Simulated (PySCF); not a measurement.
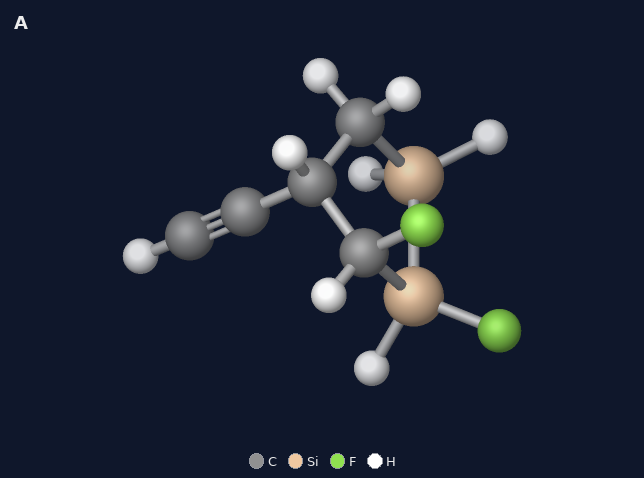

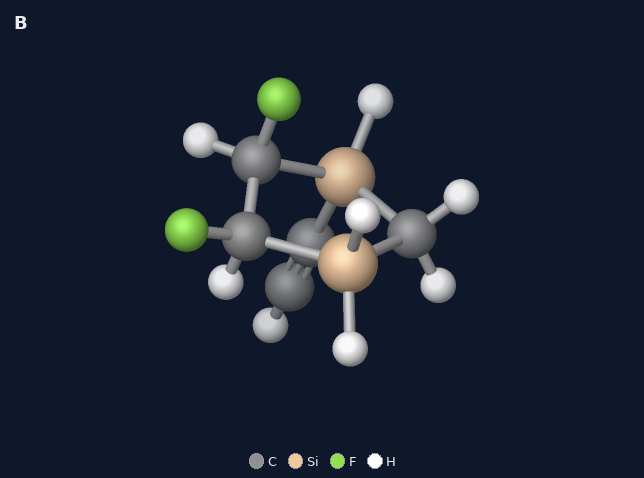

2 stationary structures of one formula. Geometries: GFN2-xTB. Electronic energies: PBE0/pcSseg-1 (PySCF 2.14.0), without zero-point energy. No frequency run is at hand to confirm each as a minimum.

Are they conformers, stereoisomers or constitutional isomers?

They are constitutional isomers of C5H8F2Si2: A `C#C[C@@H]1C[SiH2][Si@@H](F)[C@H]1F`, B `C#C[Si@@H]1C[SiH2][C@@H](F)[C@H]1F`.

Rank them by energy, lowest first.

A is lowest; B lies 1.119 eV above it.

The geometry is semi-empirical. Around Si such bond lengths and angles can be off by a tenth of an ångström or more and by several degrees, and values that hang on the shape move with them.

Timing: of two timed runs behind this (PBE0/pcSseg-1 NMR shielding; inputs of 17 atoms), the shorter took 73 s of wall time and the longer 90 s, on one thread of Arm Neoverse N1. The hosts were shared with other jobs, which can slow a run.
